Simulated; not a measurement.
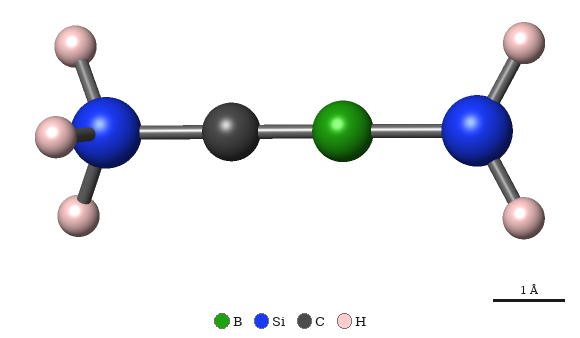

Starting structure of CH₅BSi₂. The picture is a ball-and-stick view, seen at a tilt.



Theory: RKS PBE-D4/def2-SVP.

Input
```yaml
crystal:
  periodic: [false, false, false]
  atoms:
    - {symbol: B, position_ang: [-0.067660, 0.999020, -0.463751]}
    - {symbol: Si, position_ang: [-0.155798, 2.758908, -1.289695]}
    - {symbol: C, position_ang: [0.004274, -0.466491, 0.220415]}
    - {symbol: Si, position_ang: [0.109945, -2.106067, 0.985445]}
    - {symbol: H, position_ang: [-0.290268, 3.896646, -0.450726]}
    - {symbol: H, position_ang: [-0.083667, 2.848518, -2.705028]}
    - {symbol: H, position_ang: [-0.521019, -3.144663, 0.126453]}
    - {symbol: H, position_ang: [1.547311, -2.450689, 1.166077]}
    - {symbol: H, position_ang: [-0.553249, -2.135727, 2.317164]}
basis:
  gaussian: {orbitals: def2-SVP}
hamiltonian: {xc: pbe, dispersion: d4}
relax: {f_tol: 0.03, max_steps: 250}
```

Command:
```bash
dft run in.yaml --threads 2 --pin off --events-out ev --progress --plain --max-ram 4352MiB
```

What does the optimiser find from here?

After 4 geometry steps the energy has fallen by 1.430 eV. The largest force component goes from 6.9 to 0.017 eV/Å. The atom that moves furthest after the best rigid fit is Si2 (0.23 Å). Largest moves by element: Si 0.23 Å, B 0.14 Å, C 0.11 Å, H 0.11 Å. Some distances before and after: B1–C3 1.619 → 1.364 Å, B1–Si2 1.946 → 1.857 Å, Si2–H5 1.420 → 1.501 Å, Si4–H7 1.488 → 1.508 Å. Among the angles between lasting bonds that change: H5–Si2–H6 122.9° → 110.2°, B1–Si2–H5 118.6° → 124.9°. Cost: 7 s on 2 threads of Arm Neoverse V2, on a shared host.

Final geometry:

```xyz
9

B    -0.0542    0.8711   -0.4045
Si   -0.1415    2.5503   -1.1923
C    -0.0002   -0.3641    0.1724
Si    0.0948   -2.0148    0.9437
H    -0.2848    3.8434   -0.4438
H    -0.0838    2.8101   -2.6694
H    -0.5306   -3.0804    0.0796
H     1.5552   -2.3550    1.1224
H    -0.5649   -2.0611    2.2984
```

The end point in the same view:

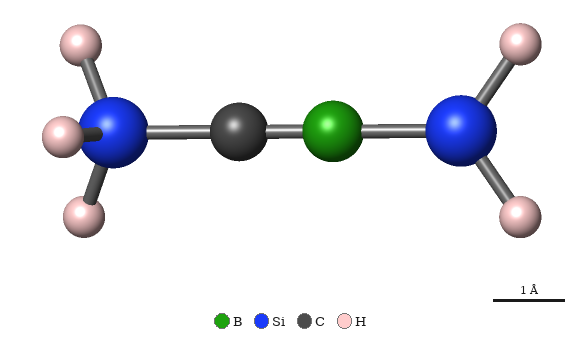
